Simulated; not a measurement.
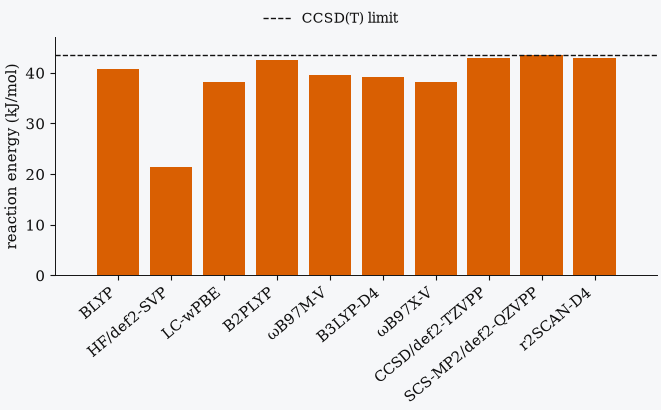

Electronic reaction energy of SiHOF₃ (O[Si](F)(F)F) + C₂H₈BN (CBNC) → CH₄F₃NSi (CN[Si](F)(F)F) + CH₅BO (CBO) (SMILES in brackets) at several levels (functionals in def2-TZVPP unless a basis is named), isolated molecules at PBE0-D4 triple-zeta geometries, minima by their frequencies, no zero-point or thermal terms. The line is frozen-core CCSD(T) at the basis limit (MP2 extrapolated from triple and quadruple zeta, plus CCSD(T) less MP2 in a smaller set). B2PLYP holds a correlation term that converges slowly with the basis, so part of the distance to the limit is basis error. No dispersion term is added to BLYP, LC-wPBE and B2PLYP. The distance of HF/def2-SVP, CCSD/def2-TZVPP and SCS-MP2/def2-QZVPP to the limit includes basis error.

**Which level comes closest to the line (CCSD(T) limit), and which misses most?**

Closest SCS-MP2/def2-QZVPP (43.5 kJ/mol), against 43.6 kJ/mol; farthest HF/def2-SVP (21.4 kJ/mol).

**What do zero-point energy and temperature add?**

Zero-point change −0.7 kJ/mol; at 298.15 K and 1 bar the CCSD(T) limit plus thermal terms gives an enthalpy of reaction of 43.8 and a free energy of 40.5 kJ/mol (harmonic PBE0-D4 modes, ideal gas).

Known limits of this run: one conformer of each flexible molecule.
